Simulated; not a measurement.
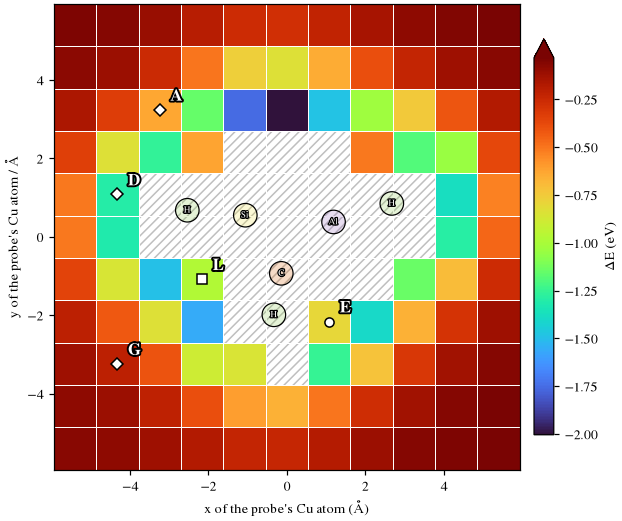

CH₃AlSi (SMILES [CH]1=[SiH][AlH]1) with the probe Cu+. The probe is moved over the molecule's main plane. The first coordinate is: x of the probe's Cu atom; the second: y of the probe's Cu atom. Nothing is relaxed (molecule and probe rigid). Grid: 11 × 11 points. At 24 points there is no value (left out of the scan, as a rule where atoms come close). Points are written as (first, second). Energies: eV, counted from molecule and probe far apart, each relaxed in its own basis (no counterpoise correction). Energies and slopes of some neighbouring points disagree (a jump in structure or state, or too coarse a mesh). These are results of an electronic-structure code, RKS BHLYP-D4/def2-TZVP, not measurements.

The picture shows one coloured cell a grid point, labelled circles for the molecule's atoms, projected on the plane, one colour for all values above the top of the scale, hatched blanks where no value was computed, lettered points.

Question: Rank the lettered points by energy, lowest first.

Answer: D (−1.30 eV), L (−0.97 eV), E (−0.80 eV), A (−0.63 eV), G (−0.20 eV).

Timing: a run of the calculation behind this (7 atoms in its input) took 23 min of wall time on one thread of Intel Xeon Platinum 8259CL (Skylake/Cascade Lake). Launch command: `dft run input.yaml --threads 1 --pin off --max-ram 2560MiB --backend cpu --events-out ev --progress --plain --runs-dir out`. The host was shared, and the program was a development build.
